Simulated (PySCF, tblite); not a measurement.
# C7H7ClO2: geometry, infrared bands and NMR shifts

What infrared bands and NMR shifts should C7H7ClO2 (`Cc1coc(C(=O)Cl)c1C`) show?

The runs use tblite 0.8.0 and PySCF 2.14.0, with density-fitted response routines of our own; the level of theory stands in each step. All values are computed, except where a source is named. Atoms count from 0, in the outputs and in this text.

## (1) The molecule as given

17 atoms, charge 0, multiplicity 1; geometry from: force field or distance geometry start.

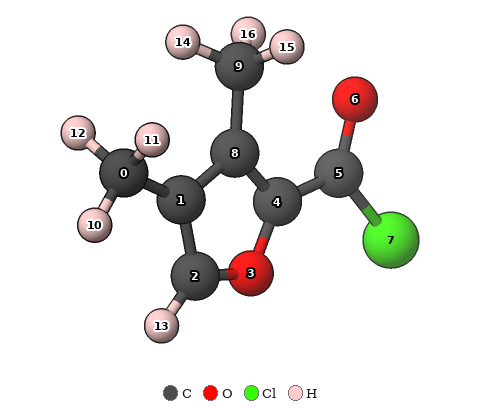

As it starts; carbon dark grey, oxygen red, chlorine green, hydrogen pink, atoms numbered.

## (2) Geometry optimisation with GFN2-xTB

What the job is given:

```
{"job": {"kind": "relax", "xc": "GFN2-xTB", "basis": "xTB"}, "charge": 0, "multiplicity": 1}
C     -2.277000     0.286300     0.093700
C     -0.986100    -0.416300    -0.054100
C     -0.757000    -1.771200    -0.252900
O      0.527900    -1.963000    -0.325500
C      1.199500    -0.854900    -0.153100
C      2.638800    -0.634300    -0.162400
O      3.091600     0.550400     0.007800
Cl     3.757000    -1.992100    -0.390300
C      0.279800     0.151400     0.016600
C      0.475000     1.605500     0.238400
H     -3.115200    -0.458400     0.131500
H     -2.359600     0.861500     1.057700
H     -2.470000     1.018500    -0.711900
H     -1.576500    -2.474100    -0.348800
H     -0.451600     2.200800    -0.036500
H      0.701300     1.890100     1.283300
H      1.315200     2.011800    -0.403600
```

Run with:

```bash
$ OMP_NUM_THREADS=1 python probes_run.py task.json out
```

The driver reads the jobs from task.json and runs them one after another.

The program printed:

```text
step      E/eV     max force
  0    -849.46351    5.046
  1    -849.91309    4.522
  2    -850.04849    1.400
  3    -850.08627    0.614
  4    -850.11518    0.557
  5    -850.14046    0.630
  6    -850.16190    0.495
  7    -850.17862    0.496
  8    -850.20052    0.568
  9    -850.21675    0.465
 10    -850.22740    0.280
 11    -850.23587    0.277
 12    -850.24285    0.265
 13    -850.24815    0.236
 14    -850.25125    0.170
 15    -850.25332    0.126
 16    -850.25534    0.156
 17    -850.25758    0.187
 18    -850.25979    0.151
 19    -850.26148    0.098
 20    -850.26274    0.099
 21    -850.26401    0.105
 22    -850.26565    0.165
 23    -850.26770    0.183
 24    -850.26959    0.123
 25    -850.27067    0.060
 26    -850.27108    0.044
 27    -850.27130    0.051
 28    -850.27145    0.033
 29    -850.27154    0.017
 30    -850.27159    0.014
 31    -850.27161    0.015
 32    -850.27165    0.016
 33    -850.27170    0.016
 34    -850.27177    0.022
 35    -850.27184    0.023
 36    -850.27190    0.022
 37    -850.27195    0.025
 38    -850.27203    0.025
 39    -850.27214    0.028
 40    -850.27229    0.038
 41    -850.27245    0.039
 42    -850.27258    0.029
 43    -850.27270    0.025
 44    -850.27280    0.022
 45    -850.27288    0.021
 46    -850.27295    0.022
 47    -850.27302    0.025
 48    -850.27308    0.025
 49    -850.27316    0.027
 50    -850.27326    0.029
 51    -850.27341    0.030
 52    -850.27361    0.036
 53    -850.27388    0.041
 54    -850.27416    0.035
 55    -850.27440    0.032
 56    -850.27459    0.032
 57    -850.27478    0.034
 58    -850.27496    0.039
 59    -850.27502    0.056
 60    -850.27525    0.039
 61    -850.27540    0.031
 62    -850.27561    0.036
 63    -850.27579    0.038
 64    -850.27603    0.037
 65    -850.27629    0.039
 66    -850.27662    0.046
 67    -850.27703    0.058
 68    -850.27746    0.047
 69    -850.27772    0.062
 70    -850.27658    0.217
 71    -850.27813    0.037
 72    -850.27826    0.031
 73    -850.27875    0.048
 74    -850.27889    0.037
 75    -850.27920    0.043
 76    -850.27946    0.043
 77    -850.27991    0.051
 78    -850.28026    0.051
 79    -850.28044    0.071
 80    -850.28082    0.037
 81    -850.28098    0.031
 82    -850.28124    0.030
 83    -850.28139    0.039
 84    -850.28163    0.044
 85    -850.28181    0.039
 86    -850.28200    0.030
 87    -850.28216    0.027
 88    -850.28241    0.035
 89    -850.28275    0.039
 90    -850.28298    0.077
 91    -850.28329    0.038
 92    -850.28346    0.025
 93    -850.28355    0.021
 94    -850.28358    0.020
 95    -850.28365    0.016
 96    -850.28369    0.013
 97    -850.28371    0.012
 98    -850.28372    0.011
 99    -850.28374    0.011
100    -850.28376    0.012
101    -850.28378    0.013
102    -850.28381    0.014
103    -850.28385    0.017
104    -850.28391    0.020
105    -850.28399    0.017
106    -850.28406    0.018
107    -850.28411    0.017
108    -850.28413    0.016
109    -850.28414    0.018
110    -850.28416    0.013
111    -850.28417    0.004
```

Along the way: (not every step is listed)

| step | energy from step 0 (eV) | largest force (eV/Å) |
| --- | --- | --- |
| 0 | 0.0000 | 5.0456 |
| 1 | -0.4496 | 4.5216 |
| 2 | -0.5850 | 1.4004 |
| 3 | -0.6228 | 0.6137 |
| 4 | -0.6517 | 0.5567 |
| 5 | -0.6769 | 0.6298 |
| 6 | -0.6984 | 0.4954 |
| 7 | -0.7151 | 0.4965 |
| 8 | -0.7370 | 0.5681 |
| 17 | -0.7941 | 0.1866 |
| 26 | -0.8076 | 0.0437 |
| 35 | -0.8083 | 0.0233 |
| 44 | -0.8093 | 0.0218 |
| 53 | -0.8104 | 0.0415 |
| 62 | -0.8121 | 0.0361 |
| 71 | -0.8146 | 0.0372 |
| 80 | -0.8173 | 0.0375 |
| 89 | -0.8192 | 0.0392 |
| 98 | -0.8202 | 0.0109 |
| 106 | -0.8205 | 0.0176 |
| 107 | -0.8206 | 0.0173 |
| 108 | -0.8206 | 0.0155 |
| 109 | -0.8206 | 0.0182 |
| 110 | -0.8207 | 0.0126 |
| 111 | -0.8207 | 0.0042 |

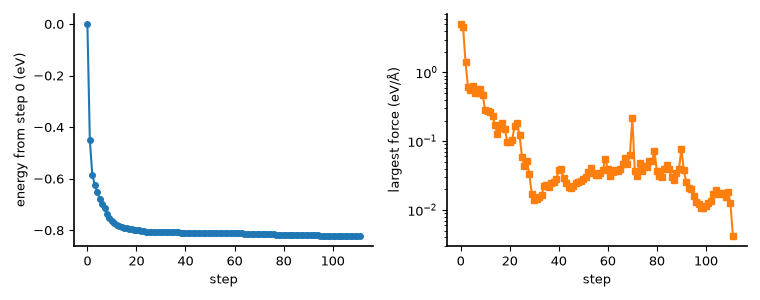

Energy and force, step by step.

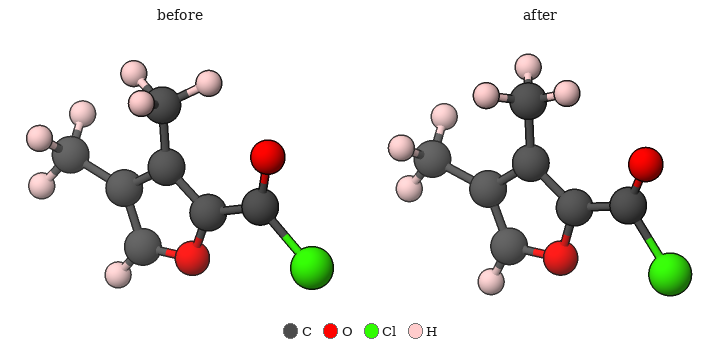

The geometry before (left) and after (right).

Distances of close pairs at the start and the end, largest changes first:

| bond | before (Å) | after (Å) | change (Å) |
| --- | --- | --- | --- |
| C5–O6 | 1.280 | 1.194 | -0.085 |
| O3–C4 | 1.307 | 1.356 | +0.049 |
| C9–H16 | 1.133 | 1.085 | -0.048 |
| C9–H14 | 1.135 | 1.090 | -0.046 |
| C0–H11 | 1.126 | 1.089 | -0.037 |
| C0–H10 | 1.122 | 1.086 | -0.036 |
| C2–O3 | 1.301 | 1.332 | +0.030 |
| C1–C8 | 1.389 | 1.418 | +0.029 |

The final coordinates are the input of the step that follows.

## (3) Vibrational analysis with GFN2-xTB

What the job is given:

```
{"job": {"kind": "ir", "xc": "GFN2-xTB", "basis": "xTB"}, "charge": 0, "multiplicity": 1}
C     -2.337118     0.233666     0.175987
C     -1.000896    -0.394744     0.002496
C     -0.711023    -1.716831    -0.207457
O      0.600044    -1.922519    -0.316812
C      1.205181    -0.716884    -0.177562
C      2.633575    -0.597266    -0.248612
O      3.293318     0.392624    -0.141246
Cl     3.419058    -2.161625    -0.533647
C      0.251018     0.271287     0.024548
C      0.470200     1.723286     0.222032
H     -3.122745    -0.508800     0.070855
H     -2.413822     0.691827     1.160990
H     -2.485864     1.014932    -0.567555
H     -1.352528    -2.572915    -0.292889
H     -0.047810     2.286747    -0.553357
H      0.062998     2.033218     1.183769
H      1.529416     1.956029     0.188551
```

The program printed:

```text
mode    cm-1     km/mol
  1      51.9      0.77
  2      78.6      0.58
  3      99.8      0.21
  4     106.5      0.89
  5     131.8      1.09
  6     231.3      1.67
  7     261.5      0.67
  8     263.2      0.06
  9     301.4      1.29
 10     388.9      2.78
 11     459.8      0.23
 12     522.3      1.81
 13     561.7     12.78
 14     607.5      0.63
 15     653.8     24.94
 16     660.8      1.40
 17     744.3      6.18
 18     787.4      8.80
 19     794.1    268.44
 20     948.7     16.23
 21    1003.6     15.64
 22    1028.1     13.37
 23    1041.6      1.01
 24    1086.6      2.92
 25    1134.9     15.30
 26    1198.5      0.04
 27    1247.2     43.72
 28    1291.0    175.82
 29    1384.0    129.78
 30    1399.6     42.82
 31    1404.4     11.53
 32    1455.9     25.82
 33    1459.3      4.99
 34    1471.8     10.47
 35    1478.1      6.45
 36    1537.4    117.08
 37    1590.5     31.18
 38    1777.0    463.02
 39    3005.8     14.09
 40    3013.0     15.29
 41    3018.8      7.27
 42    3026.4     21.42
 43    3059.5     18.51
 44    3079.6      2.05
 45    3161.4      1.32
```

The strongest bands and the atoms that carry them (share of the mass-weighted mode):

| cm⁻¹ | km/mol | atoms |
| --- | --- | --- |
| 794 | 268.4 | C5 54 %, C2 12 % |
| 1247 | 43.7 | C2 34 %, O3 26 %, H13 18 % |
| 1291 | 175.8 | C4 49 %, C1 14 %, O3 11 % |
| 1384 | 129.8 | C1 23 %, C8 22 %, C4 21 % |
| 1400 | 42.8 | H14 18 %, H15 18 %, H16 16 %, C9 15 % |
| 1537 | 117.1 | C8 45 %, C4 23 %, C1 18 % |
| 1590 | 31.2 | C1 45 %, C2 24 %, C8 14 % |
| 1777 | 463.0 | C5 61 %, O6 37 % |

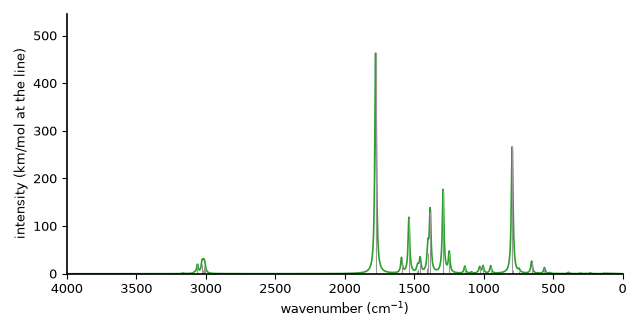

The infrared spectrum from these modes, unscaled. Lines are broadened to a width of 14 cm⁻¹ (Lorentzian).

## (4) NMR shieldings: PBE0/pcSseg-1

Settings changed since step 3:

```diff
@@ -1,2 +1,2 @@
-{"job": {"kind": "ir", "xc": "GFN2-xTB", "basis": "xTB"}, "charge": 0, "multiplicity": 1}
+{"job": {"kind": "nmr", "xc": "PBE0", "basis": "pcSseg-1"}, "charge": 0, "multiplicity": 1}
 C     -2.337118     0.233666     0.175987
```

Method: GIAO PBE0/pcSseg-1 NMR shielding, non-relativistic, gas phase.

The program printed:

```text
coarse grid: 15744 points
cycle   1  E = -880.6693093811  dE =  1.965e+00  |g| = 8.930e-01  |ddm| = 4.227e+00
cycle   2  E = -880.1091721788  dE =  5.601e-01  |g| = 1.924e+00  |ddm| = 2.718e+00
cycle   3  E = -880.8149747366  dE = -7.058e-01  |g| = 2.546e-01  |ddm| = 2.132e+00
cycle   4  E = -880.8275378279  dE = -1.256e-02  |g| = 1.077e-01  |ddm| = 3.585e-01
cycle   5  E = -880.8295999958  dE = -2.062e-03  |g| = 3.093e-02  |ddm| = 1.085e-01
cycle   6  E = -880.8297840214  dE = -1.840e-04  |g| = 1.104e-02  |ddm| = 3.651e-02
cycle   7  E = -880.8298106357  dE = -2.661e-05  |g| = 3.679e-03  |ddm| = 1.302e-02
cycle   8  E = -880.8298136716  dE = -3.036e-06  |g| = 9.344e-04  |ddm| = 3.902e-03
final grid: 150224 points
cycle   9  E = -880.9083108283  dE = -2.609e-05  |g| = 1.471e-02  |ddm| = 4.190e-02
cycle  10  E = -880.9082062830  dE =  1.045e-04  |g| = 2.770e-02  |ddm| = 3.346e-02
cycle  11  E = -880.9083499438  dE = -1.437e-04  |g| = 2.955e-03  |ddm| = 2.480e-02
cycle  12  E = -880.9083516581  dE = -1.714e-06  |g| = 6.244e-04  |ddm| = 2.835e-03
cycle  13  E = -880.9083517128  dE = -5.467e-08  |g| = 2.654e-04  |ddm| = 6.902e-04
cycle  14  E = -880.9083517262  dE = -1.341e-08  |g| = 7.184e-05  |ddm| = 2.852e-04
cycle  15  E = -880.9083517273  dE = -1.128e-09  |g| = 2.239e-05  |ddm| = 8.602e-05
cycle  16  E = -880.9083517275  dE = -1.276e-10  |g| = 5.574e-06  |ddm| = 2.574e-05
converged SCF energy = -880.9083517275

GIAO shielding tensors (ppm)
atom      isotropic    diamagn.    paramagn.     s11        s22        s33       span
  0 C      176.462     245.014     -68.551    165.019    177.053    187.315     22.296
  1 C       54.069     265.485    -211.416    -21.744     38.351    145.599    167.343
  2 C       35.479     251.588    -216.109    -42.720     46.860    102.298    145.018
  3 O       32.082     398.635    -366.553   -114.432    -19.401    230.078    344.511
  4 C       39.747     262.037    -222.289    -22.695     47.499     94.437    117.132
  5 C       21.640     243.977    -222.337    -70.107     56.595     78.433    148.540
  6 O     -183.210     399.154    -582.365   -546.431   -268.685    265.484    811.915
  7 Cl     516.636    1144.763    -628.127    158.839    443.293    947.775    788.935
  8 C       40.505     264.359    -223.854    -31.963      0.356    153.123    185.086
  9 C      175.628     247.379     -71.752    160.210    181.199    185.474     25.264
 10 H       29.475      28.123       1.352     24.207     28.350     35.869     11.663
 11 H       29.581      28.896       0.685     24.896     27.797     36.049     11.153
 12 H       29.580      29.053       0.527     24.746     28.139     35.856     11.110
 13 H       24.259      32.109      -7.850     20.956     25.486     26.335      5.378
 14 H       29.654      29.851      -0.197     24.961     27.965     36.035     11.074
 15 H       29.661      29.852      -0.190     24.982     27.931     36.071     11.089
 16 H       27.912      29.845      -1.933     20.781     28.399     34.556     13.775
```

Wall time 46 s (1 thread of Arm Neoverse V1, shared host); peak memory 0.95 GiB.

The references, computed at this level on geometries of the same kind, shield at (ppm): 1H TMS 31.72, 13C TMS 186.9, 17O H2O 336.1, 35Cl HCl 950. Their shielding less the atom's gives the shift. The references are single molecules in the gas phase, so shifts against H2O, NH3 or PH3 are not on the usual liquid scales. Atoms listed in one row are averaged.

| atoms | environment | σ (ppm) | δ (ppm) | δ scaled to CDCl3 |
| --- | --- | --- | --- | --- |
| C5 | carbonyl carbon | 21.6 | 165.3 | 159.4 |
| C2 | aromatic CH next to the ring oxygen | 35.5 | 151.4 | 145.9 |
| C4 | substituted aromatic carbon next to the ring oxygen | 39.7 | 147.2 | 141.7 |
| C8 | substituted aromatic carbon | 40.5 | 146.4 | 141.0 |
| C1 | substituted aromatic carbon | 54.1 | 132.9 | 127.8 |
| C9 | methyl carbon on an aromatic ring | 175.6 | 11.3 | 9.1 |
| C0 | methyl carbon on an aromatic ring | 176.5 | 10.5 | 8.3 |
| H13 | hydrogen on an aromatic CH next to the ring oxygen | 24.26 | 7.46 | 7.14 |
| H14, H15, H16 | hydrogen on a methyl carbon on an aromatic ring | 29.08 | 2.64 | 2.60 |
| H10, H11, H12 | hydrogen on a methyl carbon on an aromatic ring | 29.55 | 2.17 | 2.15 |
| O6 | carbonyl oxygen | -183.2 | 519.3 | – |
| O3 | aromatic ring oxygen | 32.1 | 304.0 | – |
| Cl7 | chlorine bonded to C | 517 | 433 | – |

The scaled column applies a straight-line fit of computed shieldings to shifts measured in CDCl3, with any fitted terms for Cl, Br or S neighbours (root-mean-square error 0.16 ppm for H, 1.9 ppm for C).

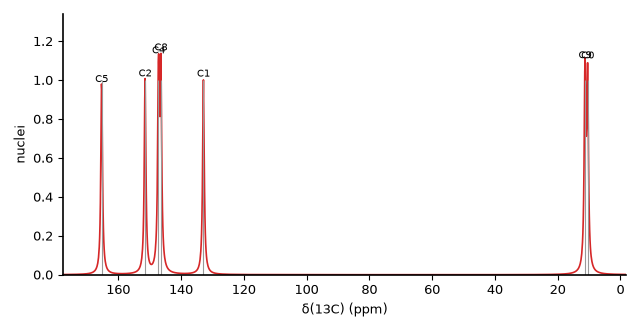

13C lines at the computed shifts, without couplings. Lines are broadened to a width of 0.62 ppm (Lorentzian).

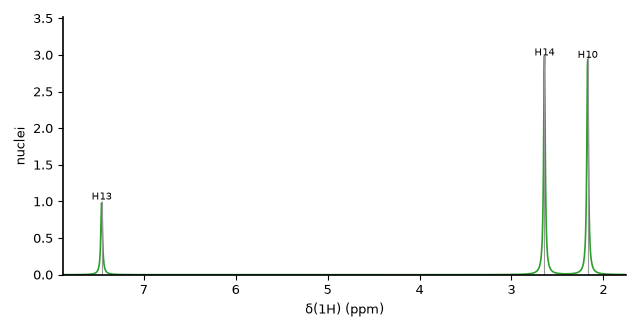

1H lines at the computed shifts, without couplings. Lines are broadened to a width of 0.02 ppm (Lorentzian).

The run also stored atomic charges by several schemes (e):

| atoms | Mulliken | IAO | Hirshfeld | ESP fit |
| --- | --- | --- | --- | --- |
| C0 | -0.09 | -0.43 | -0.11 | -0.61 |
| C1 | -0.37 | -0.05 | -0.02 | 0.02 |
| C2 | 0.22 | 0.03 | 0.03 | -0.05 |
| O3 | -0.36 | -0.21 | -0.06 | -0.22 |
| C4 | 0.22 | 0.07 | 0.02 | 0.04 |
| C5 | 0.30 | 0.34 | 0.15 | 0.39 |
| O6 | -0.33 | -0.38 | -0.21 | -0.38 |
| Cl7 | -0.11 | -0.09 | -0.08 | -0.14 |
| C8 | -0.30 | 0.01 | 0.01 | 0.20 |
| C9 | -0.08 | -0.44 | -0.11 | -0.58 |

Mulliken charges:

C0 -0.09; C1 -0.37; C2 0.22; O3 -0.36; C4 0.22; C5 0.30; O6 -0.33; Cl7 -0.11; C8 -0.30; C9 -0.08; H10 0.12; H11 0.14; H12 0.14; H13 0.09; H14 0.14; H15 0.14; H16 0.16

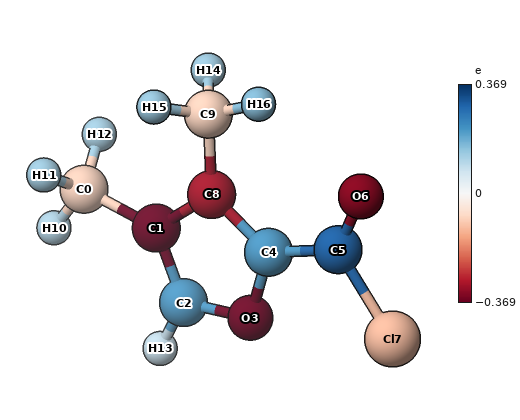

Mulliken charges, as colours on the atoms.

Mayer bond orders: C0–C1 1.09, C1–C2 1.56, C2–O3 1.14, O3–C4 1.00, C4–C5 0.98, C5–O6 1.99, C5–Cl7 1.01, C4–C8 1.42, C8–C9 1.10, C8–C1 1.33.

Ring of atoms C1, C2, O3, C4, C8: NICS(0) -10.8, NICS(1) -10.1, NICS(1)zz -22.8 ppm.

Orbitals, density, ELF and potential are computed afterwards from the orbital file.

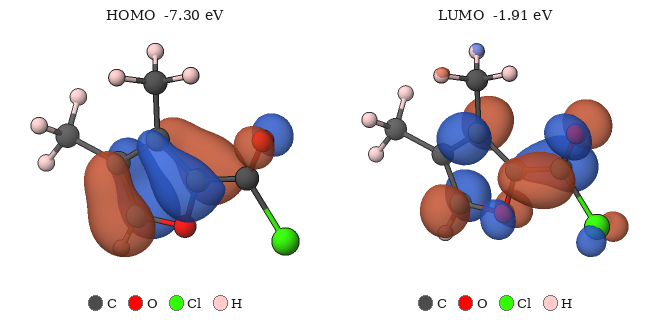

PBE0/pcSseg-1 orbitals near the gap, drawn at the value that encloses 70 % of each; the two colours are the two signs.

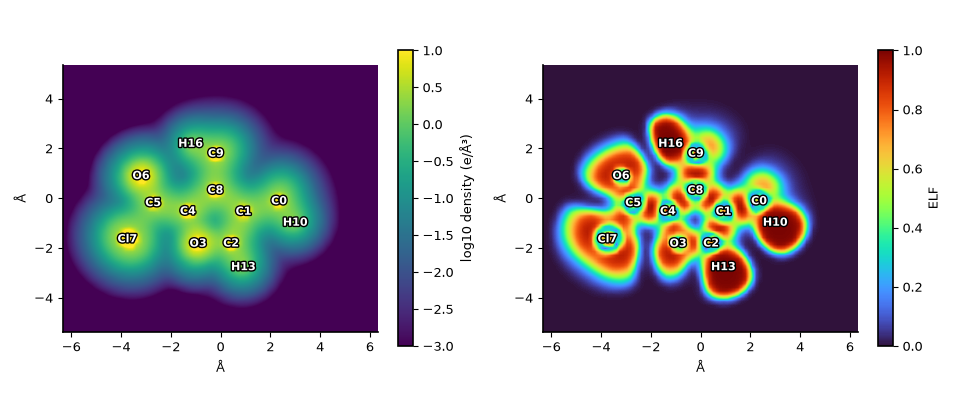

Density (left) and ELF (right) in a plane through or near 13 of the atoms.

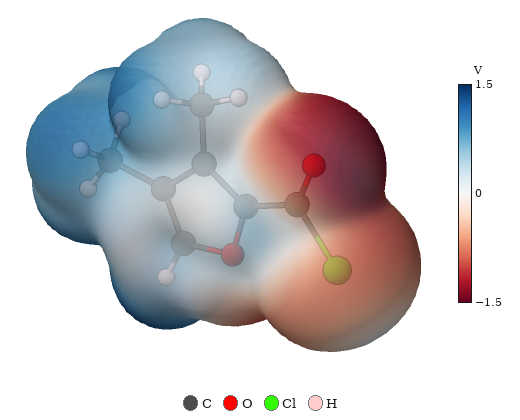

The potential that a unit positive charge feels on the 0.002 e/bohr³ surface, from -1.47 V near O6 to 1.50 V near H13.

## (5) Outcome

| quantity | value |
| --- | --- |
| strongest single infrared mode (GFN2-xTB) | 1777 cm⁻¹, 463 km/mol |
| zero-point energy (GFN2-xTB) | 77.2 kcal/mol |
| 13C shifts against TMS (PBE0/pcSseg-1) | 165.3, 151.4, 147.2, 146.4, 132.9, 11.3, 10.5 ppm |
| 1H shifts against TMS (PBE0/pcSseg-1) | 7.46, 2.64, 2.17 ppm |
| 17O shifts against H2O (PBE0/pcSseg-1) | 519.3, 304.0 ppm |
| 35Cl shifts against HCl (PBE0/pcSseg-1) | 433 ppm |
| surface potential, least and greatest | -1.47 V and 1.50 V |

**Reading.** The optimisation took 111 steps and gained 0.821 eV; among the bonded pairs, C5–O6 changed most, from 1.280 to 1.194 Å. All 45 modes are real, so the xTB geometry is a minimum. The strongest single mode, at 1777 cm⁻¹, moves mainly C5 and O6. GFN2-xTB is a fitted tight-binding method: band positions and strengths are rough. Its intensities can rank the bands wrongly. NICS(1)zz of -23 ppm above the planar ring from C1 marks a diatropic (aromatic) ring current. By nearest atom (PBE0/pcSseg-1), the HOMO sits on C2, C4 about 29 % each; C1 11 % and the LUMO on C5 25 %; O6 18 %.
